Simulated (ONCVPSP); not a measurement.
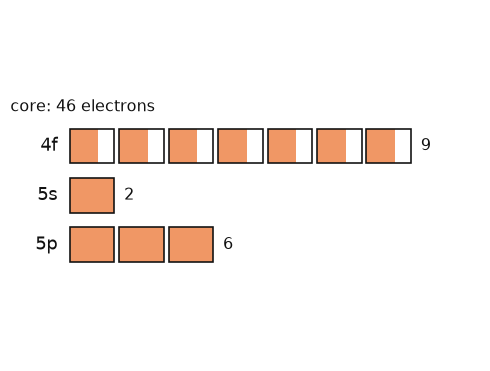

*The valence shells of the reference configuration: a box for each of the 2l + 1 orbitals, shaded by the share of the shell that is filled, with the electron count at the right.*

## Pseudopotential generation for Tb

Terbium (Tb, Z = 65), core [Kr] 4d10, reference valence 4f9 5s2 5p6 (an ion of charge +2), valence charge 19. Computed at this level: ONCV potential, PBE, non-relativistic, made with ONCVPSP 4.0.1.

### Input
```
# ATOM AND REFERENCE CONFIGURATION
# atsym  z   nc   nv     iexc    psfile
  Tb 65.00    9    3        4      upf
#
#   n    l    f
    1    0    2.00
    2    0    2.00
    2    1    6.00
    3    0    2.00
    3    1    6.00
    3    2   10.00
    4    0    2.00
    4    1    6.00
    4    2   10.00
    4    3    9.00
    5    0    2.00
    5    1    6.00
#
# PSEUDOPOTENTIAL AND OPTIMIZATION
# lmax
    3
#
#   l,   rc,      ep,       ncon, nbas, qcut
    0    1.35    0.00    4    8    4.40
    1    1.60    0.00    4    8    5.00
    2    1.65    0.04    4    9    6.40
    3    1.30    0.00    3    7   15.70
#
# LOCAL POTENTIAL
# lloc, lpopt,  rc(5),   dvloc0
    3    5    1.30    0.00
#
# VANDERBILT-KLEINMAN-BYLANDER PROJECTORs
# l, nproj, debl
    0    2    0.80
    1    1    0.40
    2    2    0.70
    3    0    2.90
#
# MODEL CORE CHARGE
# icmod, fcfact, rcfact
    3    4.00    1.50
#
# LOG DERIVATIVE ANALYSIS
# epsh1, epsh2, depsh
   -4.00    5.00    0.02
#
# OUTPUT GRID
# rlmax, drl
    6.00    0.01
#
# TEST CONFIGURATIONS
# ncnf
    4
# nvcnf
#   n    l    f
    4
    4    3    9.00
    5    0    2.00
    5    1    6.00
    6    0    2.00
#
    4
    4    3    9.00
    5    0    2.00
    5    1    6.00
    6    0    1.00
#
    3
    4    3    8.00
    5    0    2.00
    5    1    6.00
#
    5
    4    3    8.00
    5    0    2.00
    5    1    6.00
    5    2    1.00
    6    0    2.00
#
```

The log's header says scalar-relativistic, as this program prints it for non-relativistic runs too.

Run as:
```bash
oncvpspnr.x < Tb.dat > Tb.out
```

### Output (extracts)
```
ONCVPSP  (Optimized Norm-Conservinng Vanderbilt PSeudopotential)
scalar-relativistic version 4.0.1

#   n    l    f        energy (Ha)
    1    0    2.00    -1.7873584E+03
    2    0    2.00    -2.8580766E+02
    2    1    6.00    -2.7216404E+02
    3    0    2.00    -6.3393233E+01
    3    1    6.00    -5.7295037E+01
    3    2   10.00    -4.5934867E+01
    4    0    2.00    -1.2645904E+01
    4    1    6.00    -1.0246549E+01
    4    2   10.00    -5.9622003E+00
    4    3    9.00    -7.3761543E-01
    5    0    2.00    -2.0000798E+00
    5    1    6.00    -1.3699055E+00

Reference configufation results
  iterations    33
  all-electron total energy (Ha)   -1.12289872D+04

Begin loop to  construct optimized pseudo wave functions
and semi-local pseudopoentials for all angular momenta

WARNING wellstate: negative energy specified for n= 6 l=  0
WARNING scattering state with energy  0.25000000
WARNING will be used for the first projector

   Wellstate for l =  0  n =  7
     eigenvalue =   0.2500
     asymptotic potential =   0.7500
     half-point radius =  4.9199

Calculating optimized projector #   1

 for l=   0

    Fraction of norm inside rc  0.471304
    Optimizing pswf for qcut=   4.40 a_B^-1,  ecut=   9.66 Ha
    Residual kinetic energy error=  2.83D-02 Ha

    Energy error per electron        Cutoff
         Ha          eV             Ha
         0.01000     0.27211       18.86
         0.00100     0.02721       78.67
         0.00010     0.00272       95.94
         0.00001     0.00027      122.50

Calculating optimized projector #   2

 for l=   0

    Fraction of norm inside rc  0.040875
    Optimizing pswf for qcut=   4.40 a_B^-1,  ecut=   9.66 Ha
    Residual kinetic energy error=  8.64D-03 Ha

    Energy error per electron        Cutoff
         Ha          eV             Ha
         0.01000     0.27211        9.31
         0.00100     0.02721       25.18
         0.00010     0.00272      110.75
         0.00001     0.00027      133.97

Calculating optimized projector #   1

 for l=   1

    Fraction of norm inside rc  0.542664
    Optimizing pswf for qcut=   5.00 a_B^-1,  ecut=  12.50 Ha
    Residual kinetic energy error=  4.25D-03 Ha

    Energy error per electron        Cutoff
         Ha          eV             Ha
         0.01000     0.27211        9.80
         0.00100     0.02721       39.56
         0.00010     0.00272       77.07
         0.00001     0.00027       90.51

WARNING wellstate: moderately localized bound state found for n= 5 l=  2
WARNING scattering state with energy  0.05000000
WARNING will be used for the first projector

   Wellstate for l =  2  n =  6
     eigenvalue =   0.0500
     asymptotic potential =   0.5500
     half-point radius =  5.3050

   Wellstate for l =  2  n =  6
     eigenvalue =   0.7500
     asymptotic potential =   1.2500
     half-point radius =  3.0835

Calculating optimized projector #   1

 for l=   2

    Fraction of norm inside rc  0.103367
    Optimizing pswf for qcut=   6.39 a_B^-1,  ecut=  20.42 Ha
    Residual kinetic energy error=  5.71D-06 Ha

    Energy error per electron        Cutoff
         Ha          eV             Ha
         0.01000     0.27211        5.98
         0.00100     0.02721        8.29
         0.00010     0.00272       11.30
         0.00001     0.00027       19.16

Calculating optimized projector #   2

 for l=   2

    Fraction of norm inside rc  0.145938
    Optimizing pswf for qcut=   6.39 a_B^-1,  ecut=  20.42 Ha
    Residual kinetic energy error=  6.12D-05 Ha

    Energy error per electron        Cutoff
         Ha          eV             Ha
         0.01000     0.27211        6.92
         0.00100     0.02721        9.10
         0.00010     0.00272       12.39
         0.00001     0.00027      123.44

Calculating optimized projector #   1

 for l=   3

    Fraction of norm inside rc  0.857025
    Optimizing pswf for qcut=  15.69 a_B^-1,  ecut= 123.08 Ha
    Residual kinetic energy error=  1.28D-07 Ha

    Energy error per electron        Cutoff
         Ha          eV             Ha
         0.01000     0.27211       78.08
         0.00100     0.02721       90.13
         0.00010     0.00272       99.89
         0.00001     0.00027      107.79

Construct Vanderbilt / Kleinmman-Bylander projectors

B matrix Hermiticity error, ll=   0
   1   2   -2.9060E-08

  Orthonormal projector coefficients  2.8873E+01  8.2871E+00

B matrix Hermiticity error, ll=   2
   1   2   -5.4371E-09

  Orthonormal projector coefficients  1.3994E+01  1.3978E+00

Model core correction analysis
  based on d2Exc/dn_idn_j

d2excae - all-electron derivatives

   -2.001884D-02   -1.063514D-02   -8.535315D-03
   -1.063492D-02   -2.541165D-02   -2.339584D-02
   -8.535121D-03   -2.339577D-02   -2.347071D-02

d2excps - pseudofunction derivatives with no core correction

   -4.410675D-02   -1.414645D-02   -1.116050D-02
   -1.414626D-02   -2.734267D-02   -2.438437D-02
   -1.116044D-02   -2.438441D-02   -2.385722D-02

rms 2nd derivative error    8.330018E-03

rmatch, rhocmatch    0.8797   15.4270

Teter function model core charge with specified parameters

d2excps - pseudofunction derivatives with core correction

   -2.907932D-02   -1.062325D-02   -8.705470D-03
   -1.062310D-02   -2.306840D-02   -2.151071D-02
   -8.705320D-03   -2.151063D-02   -2.190336D-02

rms 2nd derivative error    3.286425E-03

Pseudoatom total energy -125.490292

Diagnostic tests using Vanderbilt-Kleinman-Bylander pseudopotentials
  1 or more projectors used as specified by nproj input data

   l    rcore       rmatch      e in        delta e   norm test  slope test

   0   1.3532553   1.3943430  -2.0000798   0.0000000   1.0000000   1.0000001
   0   1.3532553   1.3943430   0.2500000  -0.0000001   1.0000001   1.0000001

   1   1.6000118   1.6485916  -1.3699055   0.0000000   1.0000000   1.0000000

   2   1.6584832   1.7088383   0.0500000   0.0000000   1.0000000   1.0000000
   2   1.6584832   1.7088383   0.7500000   0.0000000   1.0000000   1.0000000

   3   1.3055450   1.3451841  -0.7376154  -0.0000011   0.9999987   0.9999978

 Testing for bound ghosts
   n   l    E NL Schr. Eq   E Basis Diag.   E Cutoff

       0                      -15.229068    142.57  WARNING - GHOST(-)
   1   0       -2.000080       -1.999095    142.57

       1                       -8.103514     86.59  WARNING - GHOST(-)
   2   1       -1.369905       -1.369088     86.59

   3   2       -0.513622       -0.493279    160.93

 Testing for highly-localized positive-energy ghosts
       l    <radius>/rc     E Basis Diag.   E Cutoff

       0        0.999605        7.124896    142.57  WARNING - GHOST(+)

       2        0.485395        3.028014    160.93  WARNING - GHOST(+)

Test configuration 0

   n   l     f        eae           eps        diff
   1   0  2.0000-1787.35835586
   2   0  2.0000 -285.80765705
   2   1  6.0000 -272.16403663
   3   0  2.0000  -63.39323338
   3   1  6.0000  -57.29503685
   3   2 10.0000  -45.93486719
   4   0  2.0000  -12.64590368
   4   1  6.0000  -10.24654911
   4   2 10.0000   -5.96220035
   4   3  9.0000   -0.73761543   -0.73761656   -1.14D-06
   5   0  2.0000   -2.00007982   -2.00007982    0.00D+00
   5   1  6.0000   -1.36990551   -1.36990549    2.11D-08

    Total energies and differences
      AE_ref= -1.12289872D+04  AE_tst= -1.12289872D+04  dif=  0.00D+00
      PS_ref= -1.25490292D+02  PS_tst= -1.25490292D+02  dif= -1.42D-14
      PSP excitation error=  1.42D-14

Test configuration 1

   n   l     f        eae           eps        diff
   1   0  2.0000-1786.86559255
   2   0  2.0000 -285.31681090
   2   1  6.0000 -271.67290451
   3   0  2.0000  -62.90433997
   3   1  6.0000  -56.80605539
   3   2 10.0000  -45.44565798
   4   0  2.0000  -12.15611987
   4   1  6.0000   -9.75667029
   4   2 10.0000   -5.47214269
   4   3  9.0000   -0.24793178   -0.24797651   -4.47D-05
   5   0  2.0000   -1.50996157   -1.50996159   -2.24D-08
   5   1  6.0000   -0.88288978   -0.88289569   -5.90D-06
   6   0  2.0000   -0.12733782   -0.12734620   -8.38D-06

    Total energies and differences
      AE_ref= -1.12289872D+04  AE_tst= -1.12295952D+04  dif= -6.08D-01
      PS_ref= -1.25490292D+02  PS_tst= -1.26098345D+02  dif= -6.08D-01
      PSP excitation error= -3.59D-05

Test configuration 2

   n   l     f        eae           eps        diff
   1   0  2.0000-1787.09154035
   2   0  2.0000 -285.54208932
   2   1  6.0000 -271.89828485
   3   0  2.0000  -63.12893145
   3   1  6.0000  -57.03067797
   3   2 10.0000  -45.67036035
   4   0  2.0000  -12.38102284
   4   1  6.0000   -9.98160741
   4   2 10.0000   -5.69714429
   4   3  9.0000   -0.47284294   -0.47285763   -1.47D-05
   5   0  2.0000   -1.73518356   -1.73518132    2.24D-06
   5   1  6.0000   -1.10721783   -1.10721867   -8.38D-07
   6   0  1.0000   -0.30048362   -0.30048576   -2.14D-06

    Total energies and differences
      AE_ref= -1.12289872D+04  AE_tst= -1.12293831D+04  dif= -3.96D-01
      PS_ref= -1.25490292D+02  PS_tst= -1.25886251D+02  dif= -3.96D-01
      PSP excitation error= -5.45D-06

Test configuration 3

   n   l     f        eae           eps        diff
   1   0  2.0000-1788.06038062
   2   0  2.0000 -286.53443372
   2   1  6.0000 -272.88605725
   3   0  2.0000  -64.14940251
   3   1  6.0000  -58.04995008
   3   2 10.0000  -46.68656962
   4   0  2.0000  -13.37377629
   4   1  6.0000  -10.97112516
   4   2 10.0000   -6.67881170
   4   3  8.0000   -1.41459483   -1.42147516   -6.88D-03
   5   0  2.0000   -2.55057128   -2.55032134    2.50D-04
   5   1  6.0000   -1.89021434   -1.89014648    6.79D-05

    Total energies and differences
      AE_ref= -1.12289872D+04  AE_tst= -1.12279196D+04  dif=  1.07D+00
      PS_ref= -1.25490292D+02  PS_tst= -1.24419202D+02  dif=  1.07D+00
      PSP excitation error= -3.49D-03

Test configuration 4

   n   l     f        eae           eps        diff
   1   0  2.0000-1787.13537605
   2   0  2.0000 -285.60952543
   2   1  6.0000 -271.96078056
   3   0  2.0000  -63.22944055
   3   1  6.0000  -57.12979003
   3   2 10.0000  -45.76559125
   4   0  2.0000  -12.45365468
   4   1  6.0000  -10.05086267
   4   2 10.0000   -5.75826629
   4   3  8.0000   -0.49646187   -0.50629850   -9.84D-03
   5   0  2.0000   -1.64280006   -1.64337170   -5.72D-04
   5   1  6.0000   -0.99427144   -0.99479324   -5.22D-04
   5   2  1.0000   -0.11799196   -0.11619846    1.79D-03
   6   0  2.0000   -0.14059185   -0.14089504   -3.03D-04

    Total energies and differences
      AE_ref= -1.12289872D+04  AE_tst= -1.12293205D+04  dif= -3.33D-01
      PS_ref= -1.25490292D+02  PS_tst= -1.25818153D+02  dif= -3.28D-01
      PSP excitation error= -5.50D-03
```

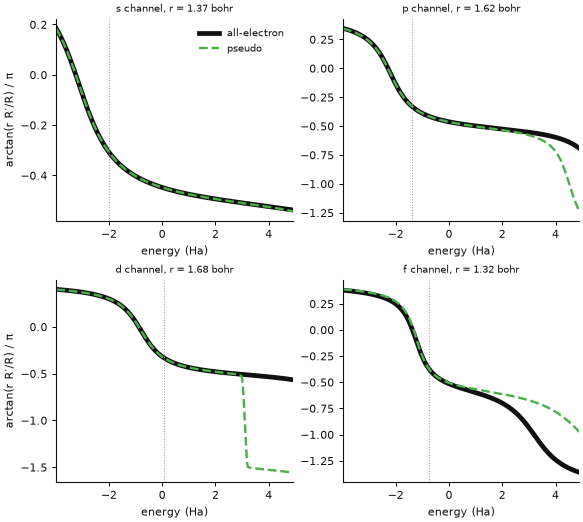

*Unwrapped phase arctan(r R′/R) in units of π against energy, all-electron (solid) and pseudo (dashed); the pseudo phase is matched to the all-electron one at the reference energy. Here R(r) is the radial function. A near-vertical step is a level narrower than the spacing of the points behind the curves. The dotted line marks the reference energy of the channel.*

- Range over which the phases agree within 0.05 rad: s: over the whole range drawn; p: up to about 2.6 Ha; d: up to about 2.9 Ha; f: between about -1.1 and 0.3 Ha.
- Ghost states: Going away from the reference energies, the phases part by more than π/2 in: p at about 4.8 Ha (above its reference energy, pseudo phase lower); d at about 3.1 Ha (above its reference energy, pseudo phase lower, at the flagged ghost). Such a step is either a state that only one of the two atoms has or an ordinary level shifted in energy. The separate test gives: GHOST(-) flagged for s at -414.4 eV, p at -220.5 eV; GHOST(+) flagged for s at 193.9 eV, d at 82.4 eV. The bound ghosts lie below the range of the plot.

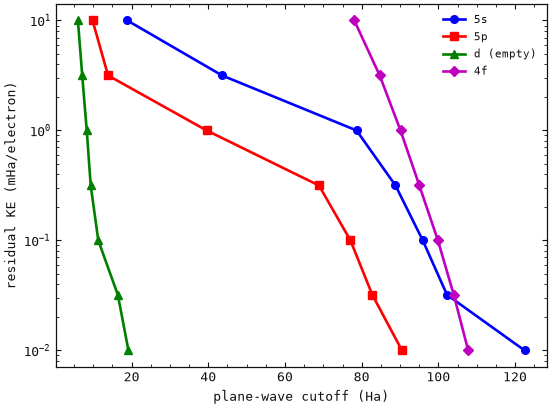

*Residual kinetic energy of the pseudo-waves (the first of each channel, and further valence shells) beyond the plane-wave cutoff, as the generator prints it.*

- Cutoffs for the occupied states: 90 Ha for 1 mHa and 100 Ha for 0.1 mHa per electron. The first is set by 4f.
- Cutoffs for 1 mHa per electron: 4f: 90 Ha; 5s: 79 Ha; 5p: 40 Ha; d (empty): 8.3 Ha. The potential isn't sound: its ghost test gives GHOST(-) flagged for s at -414.4 eV, p at -220.5 eV; GHOST(+) flagged for s at 193.9 eV, d at 82.4 eV.

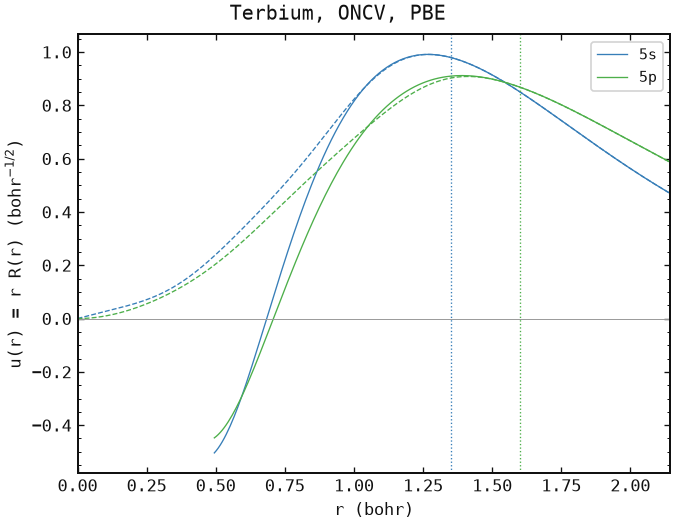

*All-electron valence functions (solid) with their pseudo partners (dashed). Dotted lines mark the matching radii. The innermost oscillations of some all-electron curves aren't drawn.*

Pseudo-waves: 5s has no node; 5p has no node.

### Summary

- outcome: generated, with a ghost state
- cutoffs needed: 90 Ha and 100 Ha (the cutoffs at which the residual kinetic energy of the hardest occupied pseudo-wave falls to 1 and 0.1 mHa per electron)
- ghost test: GHOST(-) flagged for s at -414.4 eV, p at -220.5 eV; GHOST(+) flagged for s at 193.9 eV, d at 82.4 eV
- largest excitation error: -150 meV (all-electron minus pseudo) for 4f8 5s2 5p6 5d1 6s2, out of 4 test configurations
- rms error of d²Exc/dni dnj: 8.33 mHa without and 3.29 mHa with the model core
- clearest signs, in the scattering phases, of states that the all-electron atom lacks: d near 3.0 Ha
- range over which the phases arctan(r R′/R) at the test radius agree within 0.05 rad (a looser test near the poles than one of phase shifts): s: over the whole range computed; p: up to about 2.6 Ha; d: up to about 2.9 Ha; f: between about -1.1 and 0.3 Ha
- hardware: 1 CPU thread, shared host
- wall time: 4 s

### Notes

The potential has a bound ghost state, so it can't be used as it stands. Warnings of the program, in the generation or the tests: wellstate: moderately localized bound state found for n= 5 l= 2; wellstate: negative energy specified for n= 6 l= 0.
